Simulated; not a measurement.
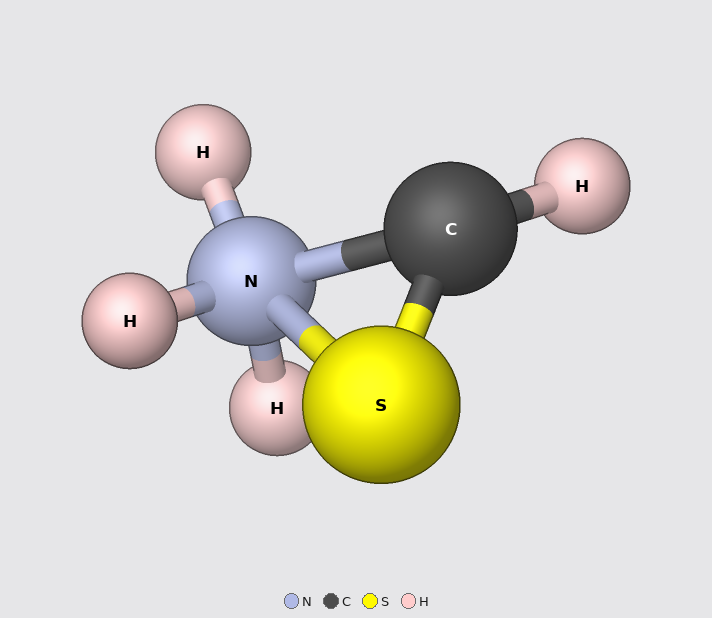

The picture shows the input geometry.

Input:

```yaml
crystal:
  periodic: [false, false, false]
  atoms:
    - {symbol: N, position_ang: [-0.364430, 0.480301, -0.273847]}
    - {symbol: C, position_ang: [0.413608, -0.678631, 0.281188]}
    - {symbol: S, position_ang: [0.041274, -0.037694, 1.358539]}
    - {symbol: H, position_ang: [-1.374362, 0.345130, -0.148251]}
    - {symbol: H, position_ang: [-0.192617, 0.596740, -1.279299]}
    - {symbol: H, position_ang: [-0.082514, 1.338835, 0.211664]}
    - {symbol: H, position_ang: [0.130326, -1.603200, -0.219919]}
basis:
  gaussian: {orbitals: def2-SVP}
total_charge: 1
hamiltonian: {xc: pbe, dispersion: d4}
relax: {f_tol: 0.03, max_steps: 250}
```

It was started with:

```sh
dft run in.yaml --threads 2 --pin off --events-out ev --progress --plain --max-ram 4352MiB
```

What the program printed (its end):

```
767 factors; their error is unknown
mean field -13406.30617300 eV, -492.6726647371 hartree, gradient 2.5e-5 eV, S^2 0.000000; 1 other end points of the search recorded, 0 dependent functions left out
the calculation of the forces begins
reference -13406.30619697 eV, -492.6726656179 hartree; 16, 16 occupied and 50, 50 virtual orbitals, 767 factors
Total energy: -13406.39600013 eV, -492.6759658233 hartree
Atom 0 at    -0.451637     0.542578    -0.403993 Å, force    -0.001635     0.003465     0.000096 eV/Å
Atom 1 at     0.089839    -0.616983     0.419309 Å, force     0.000153    -0.012165    -0.003890 eV/Å
Atom 2 at     0.702427    -0.397608     1.874264 Å, force     0.001587     0.002206     0.003333 eV/Å
Atom 3 at    -1.459814     0.410227    -0.633991 Å, force     0.000832     0.001002    -0.001444 eV/Å
Atom 4 at     0.054673     0.638002    -1.310309 Å, force    -0.001202     0.000934     0.001275 eV/Å
Atom 5 at    -0.348239     1.432315     0.128013 Å, force     0.000045    -0.000826    -0.001821 eV/Å
Atom 6 at    -0.015965    -1.567051    -0.143218 Å, force     0.000220     0.005385     0.002451 eV/Å
Dipole moment:    -0.558523     0.485627    -1.091468 e Å
```

Time and hardware: the run behind this (7 atoms in its input) took 11 s on 2 threads of Arm Neoverse V1. The host was shared, so the time is rough. The program was a development build.
